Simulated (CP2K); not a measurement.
**PM3 run of C2HF2 (SMILES [CH]=C(F)F)**

What is the vertical electron affinity of C2HF2 at PM3? 

The results are computed with CP2K 2026.2.

### Step 1. The molecule

C2HF2: 5 atoms, total charge 0, spin state doublet. SMILES: `[CH]=C(F)F`. The shape is that of a PBE0-D4/def2-TZVP optimisation.

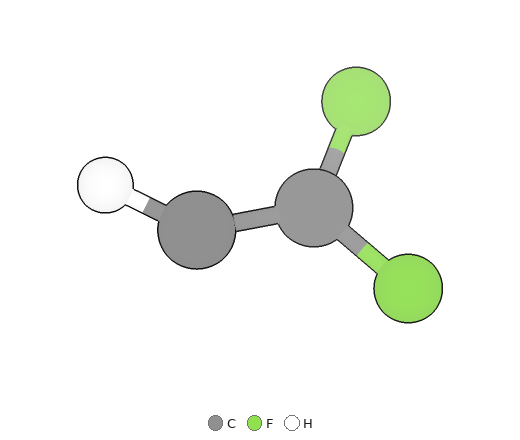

The structure, seen from a chosen angle (carbon grey, fluorine green, hydrogen white).

### Step 2. A single-point energy at PM3

Input file gas.inp:

```
&GLOBAL
    PROJECT_NAME gas
    RUN_TYPE ENERGY
    PRINT_LEVEL MEDIUM
&END GLOBAL

&FORCE_EVAL
    METHOD Quickstep
    &DFT
        MULTIPLICITY 2
        UKS T
        &QS
            METHOD PM3
            EPS_DEFAULT 1.0E-10
            &SE
                &COULOMB
                    CUTOFF [angstrom] 50
                    RC_RANGE [angstrom] 0
                &END COULOMB
                &EXCHANGE
                    CUTOFF [angstrom] 50
                    RC_RANGE [angstrom] 0
                &END EXCHANGE
            &END SE
        &END QS
        &POISSON
            PERIODIC NONE
            POISSON_SOLVER ANALYTIC
        &END POISSON
        &SCF
            SCF_GUESS ATOMIC
            EPS_SCF 1.0E-06
            MAX_SCF 150
            &DIAGONALIZATION
                ALGORITHM STANDARD
            &END DIAGONALIZATION
            &MIXING
                METHOD DIRECT_P_MIXING
                ALPHA 0.4
            &END MIXING
        &END SCF
        &PRINT
            &MOMENTS
                PERIODIC F
                REFERENCE COM
                MAX_MOMENT 1
            &END MOMENTS
            &MO ON
                ENERGIES T
                OCCUPATION_NUMBERS T
                NDIGITS 6
                &EACH
                    QS_SCF 0
                &END EACH
                ADD_LAST NUMERIC
            &END MO
            &HIRSHFELD OFF
            &END HIRSHFELD
        &END PRINT
    &END DFT
    &SUBSYS
        &CELL
            ABC 13.7 14.9 13.5
            PERIODIC NONE
        &END CELL
        &COORD
            C     -0.028200     0.912700    -0.014900
            C      0.163600    -0.366100     0.124600
            F      1.043800    -0.911700     0.932500
            F     -0.492600    -1.313200    -0.520300
            H     -0.636600     1.604500    -0.563400
        &END COORD
        &TOPOLOGY
            &CENTER_COORDINATES
            &END CENTER_COORDINATES
        &END TOPOLOGY
    &END SUBSYS
&END FORCE_EVAL
```

Command:

```bash
$ OMP_NUM_THREADS=1 cp2k.psmp -i gas.inp -o gas.out
```

The log of the run, shortened:

```text
CP2K| version string:                                       CP2K version 2026.2
[...]
 GLOBAL| Method name                                                        CP2K
[...]
 GLOBAL| Run type                                                         ENERGY
[...]
                             - Atoms:                                          5
[...]
                             - Spherical basis functions:                     17
[...]
 Number of electrons:                                                         12
[...]
     1 P_Mix/Diag. 0.40E+00    0.0     0.36953511       -37.6135115549 -3.76E+01
[...]
    20 DIIS/Diag.  0.24E-06    0.0     0.00000039       -41.5437548126 -4.63E-12
  *** SCF run converged in    20 steps ***
  Core-core repulsion energy [eV]:                           1287.08298553870782
  Core Hamiltonian energy [eV]:                             -1909.29812073154449
  Two-electron integral energy [eV]:                        -1016.49584771247112
  Electronic energy [eV]:                                   -2417.54604458778022
  Total energy [eV]:                                        -1130.46305904907240
  Atomic reference energy [eV]:                              1129.28612748111073
  Heat of formation [kcal/mol]:                               -27.14068886820090
[...]
 SE_DIPOLE| Moment [Debye]          0.69284497      -1.18665085       0.61209630
 SE_DIPOLE| Derivative [a.u.]       0.00000000       0.00000000       0.00000000
 ENERGY| Total FORCE_EVAL ( QS ) energy [hartree]            -41.543754812627775
[...]
```

It took 0.44 s on 1 thread of Arm Neoverse N1, shared host; peak memory 0.14 GiB.

### Step 3. The singlet anion, same level

Input file gas.inp:

```
&GLOBAL
  PROJECT gas
  RUN_TYPE ENERGY
  PRINT_LEVEL MEDIUM
&END GLOBAL
&FORCE_EVAL
  METHOD QS
  &DFT
    CHARGE -1
    ! Quickstep
    &QS
      METHOD PM3
      EPS_DEFAULT 1.0E-10
      &SE
        &COULOMB
          CUTOFF [angstrom] 50
          RC_RANGE [angstrom] 0
        &END COULOMB
        &EXCHANGE
          CUTOFF [angstrom] 50
          RC_RANGE [angstrom] 0
        &END EXCHANGE
      &END SE
    &END QS
    ! cluster boundary conditions
    &POISSON
      PERIODIC NONE
      POISSON_SOLVER ANALYTIC
    &END POISSON
    &SCF
      SCF_GUESS ATOMIC
      EPS_SCF 1.0E-06
      MAX_SCF 150
      ADDED_MOS 8
      &DIAGONALIZATION
        ALGORITHM STANDARD
      &END DIAGONALIZATION
      &MIXING
        METHOD DIRECT_P_MIXING
        ALPHA 0.4
      &END MIXING
    &END SCF
    ! extra output
    &PRINT
      &MOMENTS
        PERIODIC F
        REFERENCE COM
        MAX_MOMENT 1
      &END MOMENTS
      &MO ON
        ENERGIES T
        OCCUPATION_NUMBERS T
        NDIGITS 6
        &EACH
          QS_SCF 0
        &END EACH
        ADD_LAST NUMERIC
      &END MO
      &HIRSHFELD OFF
      &END HIRSHFELD
    &END PRINT
  &END DFT
  &SUBSYS
    ! box in angstrom
    &CELL
      ABC 13.7 14.9 13.5
      PERIODIC NONE
    &END CELL
    &COORD
      C     -0.028200     0.912700    -0.014900
      C      0.163600    -0.366100     0.124600
      F      1.043800    -0.911700     0.932500
      F     -0.492600    -1.313200    -0.520300
      H     -0.636600     1.604500    -0.563400
    &END COORD
    &TOPOLOGY
      &CENTER_COORDINATES
      &END CENTER_COORDINATES
    &END TOPOLOGY
  &END SUBSYS
&END FORCE_EVAL
```

Command:

```bash
$ OMP_NUM_THREADS=1 cp2k.psmp gas.inp > gas.out
```

The log of the run, shortened:

```text
CP2K| version string:                                       CP2K version 2026.2
[...]
 GLOBAL| Method name                                                        CP2K
[...]
 GLOBAL| Run type                                                         ENERGY
[...]
 *** WARNING in qs_environment.F:2210 :: More added MOs requested than     ***
 *** available. The full set of unoccupied MOs will be used. Use           ***
 *** 'ADDED_MOS -1' to always use all available MOs and to get rid of this ***
[...]
                             - Atoms:                                          5
[...]
                             - Spherical basis functions:                     17
[...]
 Number of electrons:                                                         24
[...]
     1 P_Mix/Diag. 0.40E+00    0.0     0.69818454       -37.9214117085 -3.79E+01
[...]
    18 DIIS/Diag.  0.33E-06    0.0     0.00000049       -41.5826274325 -6.15E-12
  *** SCF run converged in    18 steps ***
  Core-core repulsion energy [eV]:                           1287.08298553870782
  Core Hamiltonian energy [eV]:                             -1958.75272958305800
  Two-electron integral energy [eV]:                         -919.70218556926534
  Electronic energy [eV]:                                   -2418.60382236769055
  Total energy [eV]:                                        -1131.52083682898274
  Atomic reference energy [eV]:                              1129.28612748111073
  Heat of formation [kcal/mol]:                               -51.53362588999407
[...]
 SE_DIPOLE| Moment [Debye]          0.49764712       3.97550616       0.59167398
 SE_DIPOLE| Derivative [a.u.]       0.00000000       0.00000000       0.00000000
 ENERGY| Total FORCE_EVAL ( QS ) energy [hartree]            -41.582627432465358
[...]
```

Wall time 0.41 s (1 thread of Arm Neoverse N1, shared host); peak memory 0.14 GiB.

### Step 4. What came out

Level: PM3.

| quantity | value |
| --- | --- |
| doublet C2HF2: total energy | -41.54375 Eh |
| doublet C2HF2: dipole moment | 1.50 D |
| doublet C2HF2: HOMO energy (highest over α and β) | -10.76 eV |
| doublet C2HF2: heat of formation | -27.1 kcal/mol |
| singlet anion: total energy | -41.58263 Eh |
| singlet anion: HOMO energy | -1.52 eV |
| singlet anion: LUMO energy | 7.93 eV |
| singlet anion: HOMO–LUMO gap | 9.45 eV |
| singlet anion: heat of formation | -51.5 kcal/mol |
| vertical electron affinity (to the singlet anion) | 1.058 eV |

**Reading.** At fixed nuclei the extra electron is bound by 1.06 eV (24 kcal/mol). A minimal valence basis can't be trusted even for the sign of an electron affinity. Mulliken charges (doublet C2HF2) run from -0.16 on C1 to +0.17 on H5.
